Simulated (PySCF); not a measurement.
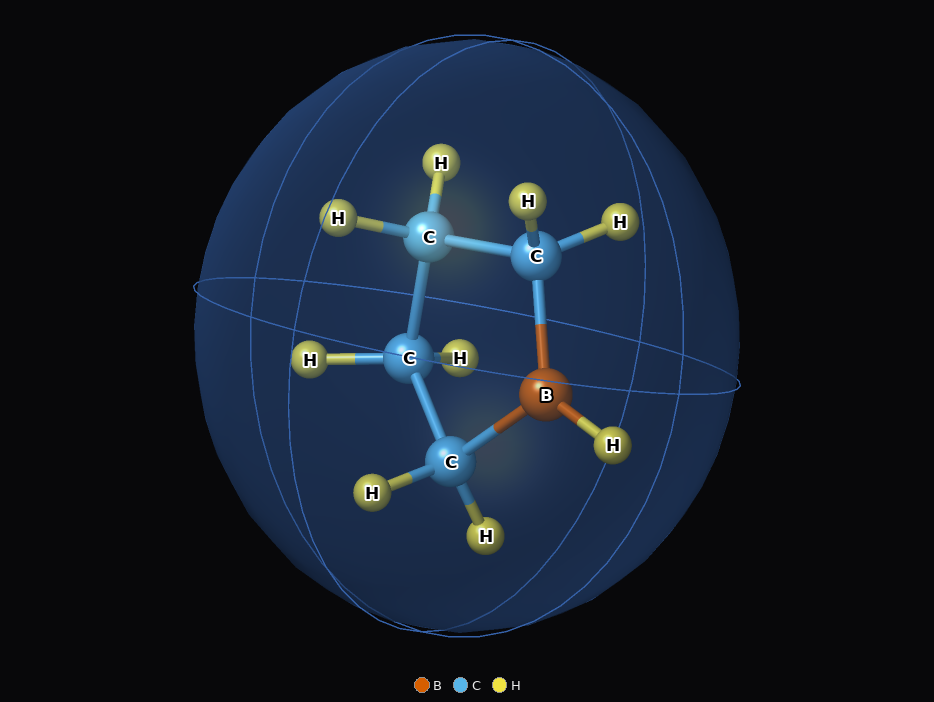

The ellipsoid shows the static dipole polarisability: its half-axes are proportional to the principal values. Geometry: a frame of a GFN2-xTB molecular-dynamics simulation, not a minimum. Method: PBE0/def2-SVPD (PySCF 2.14.0).

Give the principal values, the mean and the anisotropy.

Answer. Principal values 50.8, 63.0, 64.5 bohr³; mean 59.4 bohr³ (8.81 Å³); anisotropy 13.0 bohr³, so the longest axis is 1.27 times the shortest.

The TDDFT PBE0/def2-SVPD run behind this (14 atoms in its input) took 18 s of wall time on one thread (processor not recorded).
